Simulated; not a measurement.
# C2H4FNO: shift of H7 from C1 to N4, part 3 of 3

Aim: the minimum-energy path and barrier of the shift of H7 from C1 to N4. The ends are relaxed first, then joined by a nudged elastic band. SMILES of the start: COC(=N)F.

RKS B3LYP-D4/def2-SVP. Earlier steps stand in the parts before.

### Step 7. Another band, settings changed

crystal.atoms is end A as relaxed above, and neb.final_atoms is end B, turned to lie on A. With 9 inner images the band has 11 in all. The start path is listed, through a guess of the saddle.

input.yaml

```yaml
crystal:
  periodic: [false, false, false]
  atoms:
    - { symbol: C, position_ang: [-0.847581, -0.141781, -0.770325] }
    - { symbol: O, position_ang: [0.246985, 0.728145, -0.537403] }
    - { symbol: C, position_ang: [1.008421, 0.484933, 0.536191] }
    - { symbol: "N", position_ang: [0.953564, -0.396803, 1.428106] }
    - { symbol: F, position_ang: [1.960737, 1.402796, 0.561492] }
    - { symbol: H, position_ang: [-1.340215, 0.215559, -1.682733] }
    - { symbol: H, position_ang: [-0.506497, -1.180225, -0.92299] }
    - { symbol: H, position_ang: [-1.565934, -0.112771, 0.067027] }
    - { symbol: H, position_ang: [0.179019, -1.046253, 1.303535] }
basis:
  gaussian: { orbitals: def2-SVP }
hamiltonian:
  xc: b3lyp
  dispersion: d4
neb:
  order_check: false
  images: 9
  f_tol: 0.03
  max_iterations: 60
  optimiser: fire
  climbing: true
  final_atoms:
    - { symbol: C, position_ang: [-1.06693624, -0.10243032, -0.76386971] }
    - { symbol: O, position_ang: [0.11792721, 0.67879347, -0.62235669] }
    - { symbol: C, position_ang: [0.92320147, 0.34219848, 0.37093328] }
    - { symbol: "N", position_ang: [0.74006944, -0.59286725, 1.19067622] }
    - { symbol: F, position_ang: [1.97373823, 1.16732739, 0.35962172] }
    - { symbol: H, position_ang: [-1.60148236, 0.31106608, -1.6277841] }
    - { symbol: H, position_ang: [1.50194581, -0.65667953, 1.86593478] }
    - { symbol: H, position_ang: [-1.68554503, -0.0339325, 0.14365344] }
    - { symbol: H, position_ang: [-0.81441952, -1.15987583, -0.93390894] }
  initial_path:
    images:
      - { positions_ang: [[-0.847581, -0.141781, -0.770325], [0.246985, 0.728145, -0.537403], [1.008421, 0.484933, 0.536191], [0.953564, -0.396803, 1.428106], [1.960737, 1.402796, 0.561492], [-1.340215, 0.215559, -1.682733], [-0.506497, -1.180225, -0.92299], [-1.565934, -0.112771, 0.067027], [0.179019, -1.046253, 1.303535]] }
      - { positions_ang: [[-0.8586502, -0.16242217, -0.79611037], [0.2261554, 0.71690945, -0.55749456], [0.99328686, 0.47339678, 0.50860388], [0.94810044, -0.42788435, 1.3871104], [1.96414642, 1.37611732, 0.56918925], [-1.36765481, 0.21189289, -1.70384806], [-0.39773178, -1.04190544, -0.71303528], [-1.57489312, -0.12830035, 0.03939359], [0.15573978, -1.06420413, 1.24909116]] }
      - { positions_ang: [[-0.8697194, -0.18306333, -0.82189574], [0.20532581, 0.7056739, -0.57758611], [0.97815272, 0.46186056, 0.48101675], [0.94263689, -0.4589657, 1.3461148], [1.96755584, 1.34943863, 0.5768865], [-1.39509462, 0.20822678, -1.72496312], [-0.28896657, -0.90358588, -0.50308056], [-1.58385224, -0.1438297, 0.01176018], [0.13246057, -1.08215525, 1.19464731]] }
      - { positions_ang: [[-0.88078861, -0.2037045, -0.84768111], [0.18449621, 0.69443836, -0.59767767], [0.96301858, 0.45032434, 0.45342963], [0.93717333, -0.49004706, 1.3051192], [1.97096526, 1.32275995, 0.58458374], [-1.42253442, 0.20456066, -1.74607818], [-0.18020135, -0.76526632, -0.29312584], [-1.59281135, -0.15935906, -0.01587324], [0.10918135, -1.10010638, 1.14020347]] }
      - { positions_ang: [[-0.89185781, -0.22434567, -0.87346648], [0.16366661, 0.68320281, -0.61776922], [0.94788445, 0.43878812, 0.4258425], [0.93170977, -0.52112841, 1.2641236], [1.97437468, 1.29608126, 0.59228099], [-1.44997423, 0.20089455, -1.76719324], [-0.07143614, -0.62694676, -0.08317113], [-1.60177047, -0.17488841, -0.04350665], [0.08590213, -1.11805751, 1.08575962]] }
      - { positions_ang: [[-0.90292701, -0.24498683, -0.89925185], [0.14283702, 0.67196726, -0.63786078], [0.93275031, 0.42725191, 0.39825538], [0.92624622, -0.55220976, 1.223128], [1.9777841, 1.26940258, 0.59997824], [-1.47741404, 0.19722844, -1.7883083], [0.03732908, -0.4886272, 0.12678359], [-1.61072959, -0.19041776, -0.07114006], [0.06262292, -1.13600863, 1.03131578]] }
      - { positions_ang: [[-0.93572886, -0.21647553, -0.87217542], [0.13785506, 0.6733325, -0.63475996], [0.93084054, 0.41024122, 0.39279096], [0.88901086, -0.56034126, 1.21663764], [1.97697493, 1.24898754, 0.55190694], [-1.5022277, 0.21999597, -1.75620346], [0.33025242, -0.52223766, 0.47461383], [-1.62569268, -0.15912071, -0.02818136], [-0.11278557, -1.14078207, 0.63827083]] }
      - { positions_ang: [[-0.9685307, -0.18796423, -0.84509899], [0.13287309, 0.67469774, -0.63165914], [0.92893077, 0.39323054, 0.38732654], [0.8517755, -0.56847275, 1.21014729], [1.97616575, 1.2285725, 0.50383563], [-1.52704137, 0.2427635, -1.72409862], [0.62317577, -0.55584813, 0.82244407], [-1.64065576, -0.12782366, 0.01477734], [-0.28819406, -1.14555551, 0.24522589]] }
      - { positions_ang: [[-1.00133255, -0.15945293, -0.81802257], [0.12789113, 0.67606299, -0.62855832], [0.927021, 0.37621985, 0.38186212], [0.81454015, -0.57660425, 1.20365693], [1.97535658, 1.20815747, 0.45576433], [-1.55185503, 0.26553102, -1.69199378], [0.91609912, -0.5894586, 1.1702743], [-1.65561885, -0.0965266, 0.05773604], [-0.46360255, -1.15032895, -0.14781905]] }
      - { positions_ang: [[-1.03413439, -0.13094162, -0.79094614], [0.12290917, 0.67742823, -0.62545751], [0.92511124, 0.35920917, 0.3763977], [0.77730479, -0.58473575, 1.19716657], [1.97454741, 1.18774243, 0.40769302], [-1.5766687, 0.28829855, -1.65988894], [1.20902247, -0.62306906, 1.51810454], [-1.67058194, -0.06522955, 0.10069474], [-0.63901104, -1.15510239, -0.540864]] }
      - { positions_ang: [[-1.06693624, -0.10243032, -0.76386971], [0.11792721, 0.67879347, -0.62235669], [0.92320147, 0.34219848, 0.37093328], [0.74006944, -0.59286725, 1.19067622], [1.97373823, 1.16732739, 0.35962172], [-1.60148236, 0.31106608, -1.6277841], [1.50194581, -0.65667953, 1.86593478], [-1.68554503, -0.0339325, 0.14365344], [-0.81441952, -1.15987583, -0.93390894]] }
```

Run with:

```console
$ dft run input.yaml --threads 2 --pin off --max-ram 3072MiB --backend cpu --events-out ev --progress --plain --runs-dir out
```

Output:

```text
Warning: RAYON_NUM_THREADS=2 ignored (pool sized by the plan → 2); use --threads N
Engine: dft, x86_64-unknown-linux-gnu
Functional definition: B3LYP
  parameter a0 = 0.2
  parameter ax = 0.72
  parameter ac = 0.81
  exchange = (1 - a0 - ax)*slater_x + ax*b88_x + a0*exact_x
  correlation = (1 - ac)*vwn_rpa_c + ac*lyp_c
995 factors; integrals over basis functions are off by at most 3.3e-4 eV
mean field evaluation 1: about -8378.9320 eV, gradient 6.0e1 eV
mean field evaluation 2: about -8369.6807 eV, gradient 8.8e1 eV
mean field evaluation 4: about -8386.0347 eV, gradient 4.8e0 eV
mean field evaluation 8: about -8386.1222 eV, gradient 3.5e-1 eV
mean field evaluation 16: about -8386.1224 eV, gradient 1.2e-5 eV
mean field -8386.12241219 eV, -308.1843143301 hartree, gradient 1.2e-5 eV, S^2 0.000000; 0 other end points of the search recorded, 0 dependent functions left out
[... 4 lines left out ...]
mean field -8386.31252702 eV, -308.1913009212 hartree, gradient 9.7e-6 eV, S^2 0.000000; 0 other end points of the search recorded, 0 dependent functions left out
[... 2 lines left out ...]
NEB end point (image 0): max|allowed force component| = 3.784e-3 eV/Å (the criterion of neb.relax_end_points is 1.000e-2)
NEB end point (image 10): max|allowed force component| = 8.261e-3 eV/Å (the criterion of neb.relax_end_points is 1.000e-2)
[... 1 line left out ...]
mean field -8385.63566921 eV, -308.1664268554 hartree, gradient 1.6e-5 eV, S^2 0.000000; 0 other end points of the search recorded, 0 dependent functions left out
[... 4 lines left out ...]
mean field -8384.58910697 eV, -308.1279664025 hartree, gradient 1.8e-5 eV, S^2 0.000000; 0 other end points of the search recorded, 0 dependent functions left out
[... 3 lines left out ...]
mean field -8383.26478319 eV, -308.0792984014 hartree, gradient 2.4e-5 eV, S^2 0.000000; 0 other end points of the search recorded, 0 dependent functions left out
[... 4 lines left out ...]
mean field -8381.37990363 eV, -308.0100303549 hartree, gradient 2.3e-5 eV, S^2 0.000000; 0 other end points of the search recorded, 0 dependent functions left out
[... 3 lines left out ...]
mean field -8379.24407055 eV, -307.9315399370 hartree, gradient 7.6e-6 eV, S^2 0.000000; 0 other end points of the search recorded, 0 dependent functions left out
[... 4 lines left out ...]
mean field -8376.38775746 eV, -307.8265723670 hartree, gradient 1.3e-5 eV, S^2 0.000000; 0 other end points of the search recorded, 0 dependent functions left out
[... 3 lines left out ...]
mean field -8343.98643416 eV, -306.6358456981 hartree, gradient 5.4e-5 eV, S^2 0.000000; 0 other end points of the search recorded, 0 dependent functions left out
[... 4 lines left out ...]
mean field -7820.77718021 eV, -287.4082602595 hartree, gradient 5.1e-5 eV, S^2 0.000000; 0 other end points of the search recorded, 0 dependent functions left out
[... 2 lines left out ...]
[...]
NEB iter   1: max|band force component| = 6.761e3 eV/Å  barrier→ = 565.2100 eV  barrier← = 565.3981 eV  Δτ_max = 0.2000 Å  (307 SCF iters)
NEB iter   2: max|band force component| = 2.029e2 eV/Å  barrier→ = 39.8950 eV  barrier← = 40.0831 eV  Δτ_max = 0.2000 Å  (224 SCF iters)
[... from here on, the SCF cycles and remarks between the steps are left out, and one step in 5 is shown ...]
NEB iter   5: max|band force component| = 5.216e0 eV/Å  barrier→ = 7.7054 eV  barrier← = 7.8936 eV  Δτ_max = 0.0865 Å  (281 SCF iters)
NEB iter  10: max|band force component| = 3.087e0 eV/Å  barrier→ = 6.4239 eV  barrier← = 6.6120 eV  Δτ_max = 0.0405 Å  (251 SCF iters)
NEB iter  15: max|band force component| = 1.573e0 eV/Å  barrier→ = 5.9270 eV  barrier← = 6.1151 eV  Δτ_max = 0.0358 Å  (278 SCF iters)
NEB iter  20: max|band force component| = 1.684e0 eV/Å  barrier→ = 5.1382 eV  barrier← = 5.3263 eV  Δτ_max = 0.1012 Å  (283 SCF iters)
NEB iter  25: max|band force component| = 1.045e0 eV/Å  barrier→ = 5.1239 eV  barrier← = 5.3121 eV  Δτ_max = 0.0677 Å  (280 SCF iters)
NEB iter  30: max|band force component| = 9.774e-1 eV/Å  barrier→ = 4.5710 eV  barrier← = 4.7591 eV  Δτ_max = 0.0148 Å  (270 SCF iters)
NEB iter  35: max|band force component| = 9.892e-1 eV/Å  barrier→ = 4.3786 eV  barrier← = 4.5667 eV  Δτ_max = 0.0116 Å  (219 SCF iters)
NEB iter  40: max|band force component| = 9.015e-1 eV/Å  barrier→ = 4.1251 eV  barrier← = 4.3133 eV  Δτ_max = 0.0389 Å  (250 SCF iters)
NEB iter  45: max|band force component| = 1.303e0 eV/Å  barrier→ = 4.5410 eV  barrier← = 4.7291 eV  Δτ_max = 0.0579 Å  (266 SCF iters)
NEB iter  50: max|band force component| = 7.891e-1 eV/Å  barrier→ = 4.6421 eV  barrier← = 4.8302 eV  Δτ_max = 0.0043 Å  (221 SCF iters)
NEB iter  55: max|band force component| = 4.465e-1 eV/Å  barrier→ = 4.6114 eV  barrier← = 4.7995 eV  CI = image 4  Δτ_max = 0.0052 Å  (191 SCF iters)
NEB iter  60: max|band force component| = 6.236e-1 eV/Å  barrier→ = 4.5220 eV  barrier← = 4.7101 eV  CI = image 4  Δτ_max = 0.0189 Å  (218 SCF iters)
[...]
this run last wrote the band of iteration 60 to <dir>
Error: NEB band did not converge after 60 iterations: max|band force component| = 6.24e-1 eV/Å (threshold 3.0e-2); raise `neb.max_iterations` in a new run, which can start from the last band evaluated (`neb.initial_path`, with `crystal.atoms` and `neb.final_atoms` set to its first and last images), add images, or start from endpoints closer to local minima. Where this run's directory can be resumed (`checkpoint.write`), a resume goes on for up to `neb.max_iterations` more; to start a new run from the last band, take its images' positions from the `neb_iteration` event of iteration 60 (`data.images[].positions_ang`), in the event stream of the run that computed that iteration (not this run's, if it was resumed behind it). With `checkpoint.write`, `steps/00-neb/state/checkpoint.json` in the run directory holds the last saved band, under `neb.evaluated.images[].positions_ang` (a band under a hybrid functional on support functions is neither saved nor resumed: `neb.initial_path` says where its path is): check the last entry of `neb.iterations` there, which is earlier than 60 if that iteration was not saved or its write failed. If the band's step has no `state` directory and holds `state.next`, a write was cut short, and the file is under `state.next` instead (behind a loss of power it can be under `state.prev`)
this run wrote the band of iteration 60 to <dir> as well, whether or not its events were kept: a new run's `neb.initial_path` can list its `images[].positions_ang`
a run's events are kept only if it was started with --events-out <file>, and are in that file
```

It took 14 min on 2 threads of Intel Xeon Platinum 8488C (Sapphire Rapids), shared host; peak memory 0.27 GiB.

### Step 8. Images and barrier

The run ended unconverged after 60 band iterations. The table shows its last band, which is no minimum-energy path. The 9 inner images lie between the fixed ends 0 and 10. Energy is taken from image 0, and the path length is the program's own coordinate along the band.

```tsv
image	path (Å)	energy (eV)	H7–C1 (Å)	H7–N4 (Å)	band force (eV/Å)
0	0.000	0.0000	1.10	2.88	-
1	0.412	0.0489	1.10	2.55	0.069
2	0.849	0.4315	1.11	2.15	0.169
3	1.331	2.0949	1.25	1.68	0.308
4*	1.877	4.5220	1.70	1.21	0.624
5	2.583	1.3002	1.99	1.04	0.222
6	3.328	0.1747	2.41	1.02	0.269
7	4.158	0.0660	2.52	1.02	0.018
8	4.988	0.3327	3.19	1.00	0.207
9	5.778	0.2019	3.60	0.99	0.254
10	6.502	-0.1881	3.72	1.02	-
```

The star marks the climbing image.

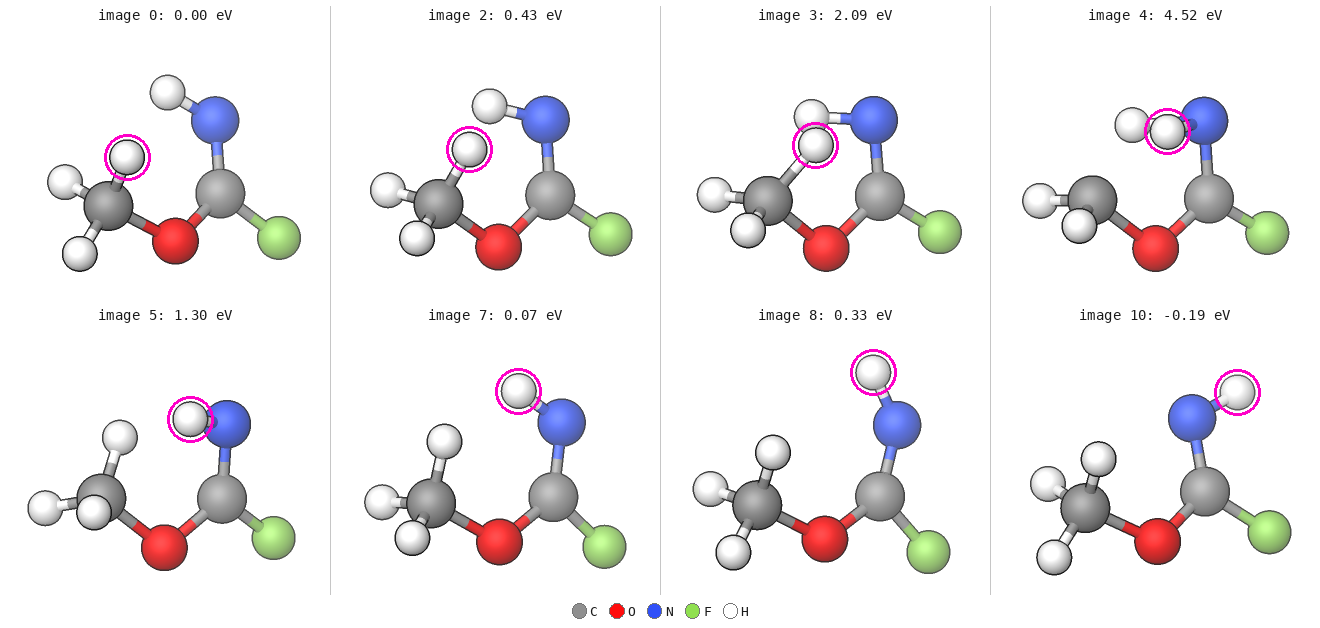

Snapshots along the band, viewed from a free direction. Ringed: H7. Sticks join atoms closer than a bonding distance in each image.

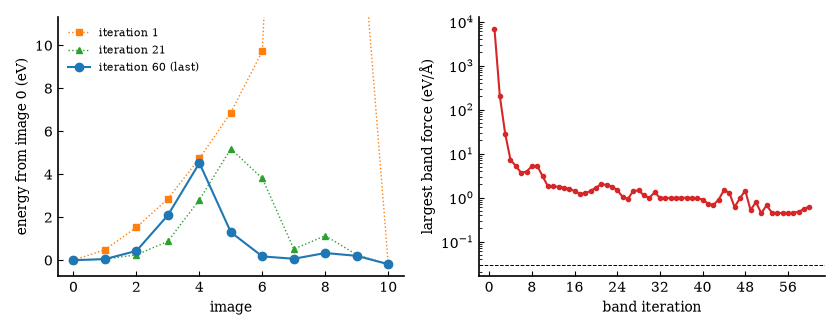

Left: energy of each image for early iterations and the last one (lines only join the points; early values far above the last band run off the scale). Right: the largest band force by iteration, with the threshold dashed.

### Step 9. What came out

This closing draws on all 3 parts.

```
                                  quantity                                             value
                                     end A                           6 moves, 0.430 eV lower
                                     end B                          17 moves, 3.469 eV lower
                          first band: band                 not converged after 60 iterations
first band: highest image of the last band  2.87 eV above image 0 (no barrier of the system)
                               second band      not converged, 60 iterations, 9 inner images
               time, first and second band                                 12 min and 14 min
```

In the first band: the band did not converge, so no barrier can be quoted. Its largest force still stood at 2.85 eV/Å, against a threshold of 0.03. By distance, end A alone has C1–H7, N4–H9 and end B alone has C1–H9, N4–H7.
